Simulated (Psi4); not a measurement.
Run report: WN2H2Cl2, single-point calculation

- system: WN2H2Cl2, SMILES [NH]=[W](=[NH])([Cl])[Cl]
- method: PBE/def2-SVP, RKS, core potentials def2 (Psi4 1.11)

The geometry comes from this level: PBE0-D4/def2-TZVP.

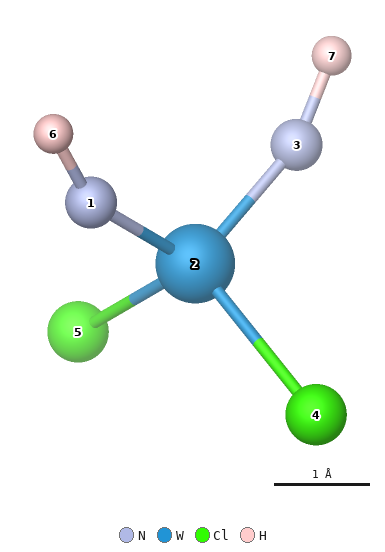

The structure (ball-and-stick view, seen at a tilt; atoms are numbered from 1 in the order of the input). Sticks mark near contacts. Bond lengths as drawn: Cl–W 2.28 Å, H–N 1.01 Å and N–W 1.74 Å.

The input (cl2h2n2w.in):
```
memory 1600 MB

molecule system {
  0 1
  N     -0.888000    -1.163700    -0.413600
  W      0.460600    -0.117400    -0.088900
  N     -0.098400     1.383800     0.583800
  Cl     1.770700    -1.134400     1.471700
  Cl     1.476500     0.344700    -2.073900
  H     -1.864600    -1.415600    -0.437700
  H     -0.795500     2.034500     0.913000
  symmetry c1
}

set {
  basis                   def2-SVP
  scf_type                df
  scf_initial_accelerator ediis
}

e_tot, wfn = energy('pbe', return_wfn=True)
print_variables()
```

Command:
```bash
psi4 -i cl2h2n2w.in -o cl2h2n2w.out -n 1
```

The program's output:
```
Psi4 1.11 release

   => Loading Basis Set <=

    Name: DEF2-SVP
    Role: ORBITAL
    Keyword: BASIS

    !!!  WARNING: ECP capability is in beta. Please check occupations closely.  !!!

         ---------------------------------------------------------
                                   SCF
                              RKS Reference
                        1 Threads,   1525 MiB Core
         ---------------------------------------------------------

  ==> Geometry <==

    Molecular point group: c1
    Full point group: C1

    Geometry (in Angstrom), charge = 0, multiplicity = 1:

       Center              X                  Y                   Z               Mass
    ------------   -----------------  -----------------  -----------------  -----------------
         N           -1.528290343876    -1.003420851207    -0.291909726486    14.003074004430
         W           -0.179690343876     0.042879148793     0.032790273514   183.950930920000
         N           -0.738690343876     1.544079148793     0.705490273514    14.003074004430
         CL           1.130409656124    -0.974120851207     1.593390273514    34.968852682000
         CL           0.836209656124     0.504979148793    -1.952209726486    34.968852682000
         H           -2.504890343876    -1.255320851207    -0.316009726486     1.007825032230
         H           -1.435790343876     2.194779148793     1.034690273514     1.007825032230

  Running in c1 symmetry.

  Rotational constants: A =      0.08770  B =      0.05206  C =      0.04350 [cm^-1]
  Rotational constants: A =   2629.21846  B =   1560.63826  C =   1304.13466 [MHz]
  Nuclear repulsion =  320.265038850412566

  Charge       = 0
  Multiplicity = 1
  Electrons    = 64
  Nalpha       = 32
  Nbeta        = 32

  ==> Algorithm <==

  SCF Algorithm Type is DF.
  DIIS enabled.
  MOM disabled.
  Fractional occupation disabled.
  Guess Type is SAD.
  Energy threshold   = 1.00e-06
  Density threshold  = 1.00e-06
  Integral threshold = 1.00e-12

  ==> Primary Basis <==

  Basis Set: DEF2-SVP
    Blend: DEF2-SVP
    Number of shells: 46
    Number of basis functions: 106
    Number of Cartesian functions: 115
    Spherical Harmonics?: true
    Max angular momentum: 3

  Core potential: DEF2-SVP
    Number of shells: 4
    Number of ECP primitives: 10
    Number of ECP core electrons: 60
    Max angular momentum: 3

  ==> DFT Potential <==

   => LibXC <=

    Version 7.1.2

   => Composite Functional: PBE <=

    PBE GGA Exchange-Correlation Functional

    Deriv               =              1
    GGA                 =           TRUE
    Meta                =          FALSE

    Exchange Hybrid     =          FALSE
    MP2 Hybrid          =          FALSE

   => Exchange Functionals <=

    1.0000     XC_GGA_X_PBE

   => Correlation Functionals <=

    1.0000     XC_GGA_C_PBE

   => LibXC Density Thresholds  <==

    XC_GGA_C_PBE:  1.00E-12
    XC_GGA_X_PBE:  1.00E-15

   => Molecular Quadrature <=

    Radial Scheme          =       TREUTLER
    Pruning Scheme         =           NONE
    Nuclear Scheme         =       TREUTLER

    Blocking Scheme        =         OCTREE
    BS radius alpha        =              1
    Pruning alpha          =              1
    Radial Points          =             75
    Spherical Points       =            302
    Total Points           =         151898
    Total Blocks           =           1201
    Max Points             =            256
    Max Functions          =             99
    Weights Tolerance      =       1.00E-15

   => Loading Basis Set <=

    Name: (DEF2-SVP AUX)
    Role: JKFIT
    Keyword: DF_BASIS_SCF

  ==> Integral Setup <==

  DFHelper Memory: AOs need 0.061 GiB; user supplied 0.790 GiB.
  SCF_SUBTYPE=INCORE selected. In-core MEM_DF algorithm will be used.
  Using in-core AOs.

  ==> MemDFJK: Density-Fitted J/K Matrices <==

    J tasked:                   Yes
    K tasked:                    No
    wK tasked:                   No
    Memory [MiB]:               809
    Algorithm:                 Core
    Schwarz Cutoff:           1E-12
    Mask sparsity (%):       3.6312
    Fitting Condition:        1E-10

   => Auxiliary Basis Set <=

  Basis Set: (DEF2-SVP AUX)
    Blend: DEF2-UNIVERSAL-JKFIT
    Number of shells: 183
    Number of basis functions: 673
    Number of Cartesian functions: 877
    Spherical Harmonics?: true
    Max angular momentum: 6

  Cached 100.0% of DFT collocation blocks in 0.327 [GiB].

  Minimum eigenvalue in the overlap matrix is 6.0190726418E-03.
  Reciprocal condition number of the overlap matrix is 1.3262672099E-03.
    Using symmetric orthogonalization.

  ==> Pre-Iterations <==

  SCF Guess: Superposition of Atomic Densities via on-the-fly atomic UHF (no occupation information).

   -------------------------
    Irrep   Nso     Nmo
   -------------------------
     A        106     106
   -------------------------
    Total     106     106
   -------------------------

  ==> Iterations <==

                           Total Energy        Delta E     RMS |[F,P]|

   @DF-RKS iter SAD: -1096.65964774458121   -1.09666e+03   0.00000e+00
   @DF-RKS iter   1: -1096.40025010583622    2.59398e-01   1.48137e-02 EDIIS/DIIS
   @DF-RKS iter   2: -1086.16867919776496    1.02316e+01   3.60633e-02 EDIIS/DIIS
   @DF-RKS iter   3: -1097.37190189113335   -1.12032e+01   5.46410e-03 EDIIS/DIIS
   @DF-RKS iter   4: -1097.50788597646851   -1.35984e-01   2.34234e-03 EDIIS/DIIS
   @DF-RKS iter   5: -1097.54098001445914   -3.30940e-02   2.52854e-04 EDIIS/DIIS
   @DF-RKS iter   6: -1097.53986054724578    1.11947e-03   5.20752e-04 EDIIS/DIIS
   @DF-RKS iter   7: -1097.54122404399732   -1.36350e-03   1.47855e-04 EDIIS/DIIS
   @DF-RKS iter   8: -1097.54130297542542   -7.89314e-05   8.34600e-05 DIIS
   @DF-RKS iter   9: -1097.54133792152379   -3.49461e-05   2.70142e-05 DIIS
   @DF-RKS iter  10: -1097.54134093196126   -3.01044e-06   1.27166e-05 DIIS
   @DF-RKS iter  11: -1097.54134189330330   -9.61342e-07   2.40947e-06 DIIS
   @DF-RKS iter  12: -1097.54134192566244   -3.23591e-08   3.64785e-07 DIIS
  Energy and wave function converged.

  ==> Post-Iterations <==

   Electrons on quadrature grid:
      Ntotal   =   64.0000175821 ; deviation = 1.758e-05

    Orbital Energies [Eh]
    ---------------------

    Doubly Occupied:

       1A   -100.644725     2A   -100.644693     3A    -14.008320
       4A    -14.008258     5A     -9.180669     6A     -9.180644
       7A     -7.007505     8A     -7.007487     9A     -7.003178
      10A     -7.003158    11A     -7.001784    12A     -7.001774
      13A     -2.906452    14A     -1.604426    15A     -1.597633
      16A     -1.595702    17A     -0.748512    18A     -0.738491
      19A     -0.724947    20A     -0.718610    21A     -0.453708
      22A     -0.434591    23A     -0.371996    24A     -0.362893
      25A     -0.344316    26A     -0.338332    27A     -0.307174
      28A     -0.302610    29A     -0.287897    30A     -0.266807
      31A     -0.265278    32A     -0.250374

    Virtual:

      33A     -0.105708    34A     -0.071347    35A     -0.063479
      36A     -0.054863    37A     -0.016340    38A     -0.007084
      39A      0.037861    40A      0.041822    41A      0.052225
      42A      0.117861    43A      0.122134    44A      0.172636
      45A      0.230968    46A      0.246022    47A      0.253326
      48A      0.272199    49A      0.273252    50A      0.508811
      51A      0.520864    52A      0.559955    53A      0.567503
      54A      0.592448    55A      0.605744    56A      0.611102
      57A      0.618420    58A      0.646975    59A      0.653968
      60A      0.679619    61A      0.708747    62A      0.710830
      63A      0.727083    64A      0.731999    65A      0.739825
      66A      0.742954    67A      0.747086    68A      0.793245
      69A      0.797513    70A      0.803277    71A      0.855683
      72A      0.865940    73A      0.893650    74A      0.916130
      75A      0.955786    76A      1.010572    77A      1.025093
      78A      1.076945    79A      1.093483    80A      1.116496
      81A      1.131677    82A      1.175488    83A      1.327806
      84A      1.329453    85A      1.386594    86A      1.405439
      87A      1.434628    88A      1.525450    89A      1.556162
      90A      1.569248    91A      1.641463    92A      1.725867
      93A      2.089307    94A      2.106422    95A      2.112633
      96A      2.159312    97A      2.180013    98A      2.216495
      99A      2.521466   100A      2.554017   101A      2.651752
     102A      2.684243   103A      3.245257   104A      3.259447
     105A     67.993768   106A    575.992048

    Final Occupation by Irrep:
              A
    DOCC [    32 ]
    NA   [    32 ]
    NB   [    32 ]

  @DF-RKS Final Energy: -1097.54134192566244

   => Energetics <=

    Nuclear Repulsion Energy =            320.2650388504125658
    One-Electron Energy =               -2171.6634764162204192
    Two-Electron Energy =                 832.0291203871225889
    DFT Exchange-Correlation Energy =     -78.1720247469771294
    Empirical Dispersion Energy =           0.0000000000000000
    VV10 Nonlocal Energy =                  0.0000000000000000
    Total Energy =                      -1097.5413419256624366

Computation Completed

Properties will be evaluated at   0.000000,   0.000000,   0.000000 [a0]

Properties computed using the SCF density matrix

 Multipole Moments:

 ------------------------------------------------------------------------------------
     Multipole            Electronic (a.u.)      Nuclear  (a.u.)        Total (a.u.)
 ------------------------------------------------------------------------------------

 L = 1.  Multiply by 2.5417464519 to convert [e a0] to [Debye]
 Dipole X            :        -22.0079505           20.9897890           -1.0181616
 Dipole Y            :          5.2524901           -5.0097291            0.2427610
 Dipole Z            :          4.0162633           -3.8307063            0.1855570
 Magnitude           :                                                    1.0630227

 ------------------------------------------------------------------------------------

	total time  =          5 seconds =       0.08 minutes

  Variable Map:
  ----------------------------------------------------------------------------
  "CURRENT ENERGY"              =>   -1097.541341925662
  "CURRENT REFERENCE ENERGY"    =>   -1097.541341925662
  "DD SOLVATION ENERGY"         =>       0.000000000000
  "DFT FUNCTIONAL TOTAL ENERGY" =>   -1097.541341925662
  "DFT TOTAL ENERGY"            =>   -1097.541341925662
  "DFT VV10 ENERGY"             =>       0.000000000000
  "DFT XC ENERGY"               =>     -78.172024746977
  "GRID ELECTRONS ALPHA"        =>      32.000008791030
  "GRID ELECTRONS BETA"         =>      32.000008791030
  "GRID ELECTRONS TOTAL"        =>      64.000017582061
  "NUCLEAR REPULSION ENERGY"    =>     320.265038850413
  "ONE-ELECTRON ENERGY"         =>   -2171.663476416220
  "PCM POLARIZATION ENERGY"     =>       0.000000000000
  "PE ENERGY"                   =>       0.000000000000
  "SCF ITERATION ENERGY"        =>   -1097.541341925662
  "SCF ITERATIONS"              =>      12.000000000000
  "SCF TOTAL ENERGY"            =>   -1097.541341925662
  "TWO-ELECTRON ENERGY"         =>     832.029120387123
  "XC GRID RADIAL POINTS"       =>      75.000000000000
  "XC GRID SPHERICAL POINTS"    =>     302.000000000000
  "XC GRID TOTAL POINTS"        =>  151898.000000000000

  Array Variable Map:
  ----------------------------------------------------------------------------
  "CURRENT DIPOLE"              =>      -1.018161551222 ... 0.185556993996 1 by 3
  "SCF DIPOLE"                  =>      -1.018161551222 ... 0.185556993996 1 by 3
  "SCF TOTAL ENERGIES"          =>   -1096.659647744581 ... -1097.541341925662 1 by 13

    Psi4 run time: 0:00:04.76
```

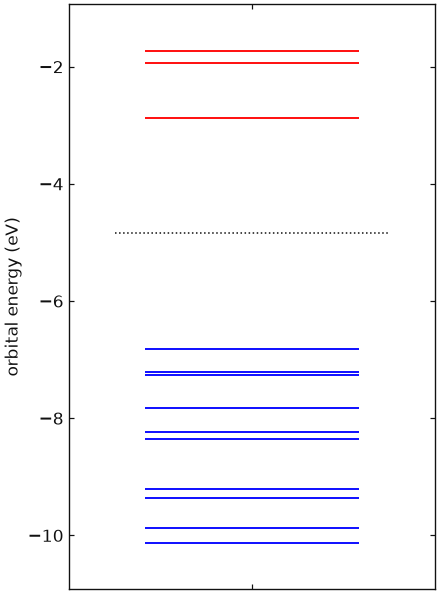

Orbital energies near the frontier; the dotted line parts filled from empty levels, and levels within 0.02 eV of each other stand side by side. Highest filled −6.81 eV, lowest empty −2.88 eV, 3.93 eV apart.

Key numbers:

- outcome: converged
- total energy: −1097.541342 hartree
- basis functions: 106
- HOMO: −6.81 eV
- LUMO: −2.88 eV
- dipole moment: 2.70 D
- hardware: 1 thread of INTEL XEON PLATINUM @ 2.30GHz (Emerald Rapids), 24 GiB of memory available, shared host
- wall time: 5.7 s
- peak memory: 0.62 GiB
